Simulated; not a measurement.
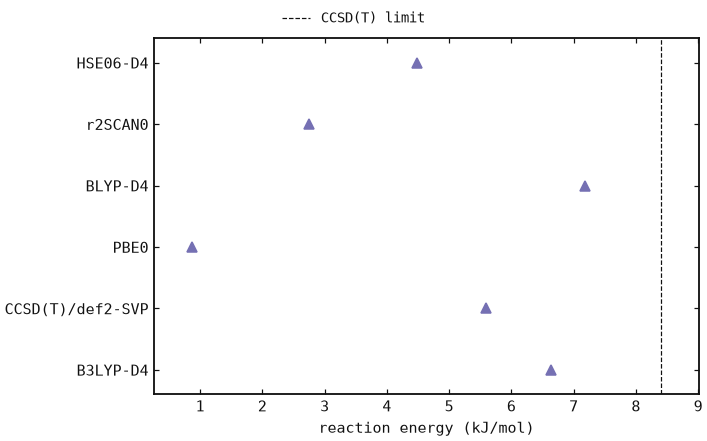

Electronic reaction energy of CH₇ClOSi₂ (CO[SiH]([SiH3])Cl) + H₂O (O) → Si₂H₅OCl (O[SiH]([SiH3])Cl) + CH₄O (CO) (SMILES in brackets) at several levels (functionals in def2-TZVPP unless a basis is named), isolated molecules at PBE0-D4 triple-zeta geometries, minima by their frequencies, no zero-point or thermal terms. The line is frozen-core CCSD(T) at the basis limit (MP2 extrapolated from triple and quadruple zeta, plus CCSD(T) less MP2 in a smaller set). No dispersion term is added to r2SCAN0 and PBE0. The distance of CCSD(T)/def2-SVP to the limit includes basis error.

What range do the values span, the line included?

Answer. From 0.9 kJ/mol (PBE0) to 8.4 kJ/mol (CCSD(T) limit).

Give the values.

Answer.
```
           level  kJ/mol  less CCSD(T) limit
        HSE06-D4     4.5                −3.9
         r2SCAN0     2.7                −5.7
         BLYP-D4     7.2                −1.2
            PBE0     0.9                −7.5
CCSD(T)/def2-SVP     5.6                −2.8
        B3LYP-D4     6.6                −1.8
   CCSD(T) limit     8.4                 0.0
```

Note: one conformer of each flexible molecule.
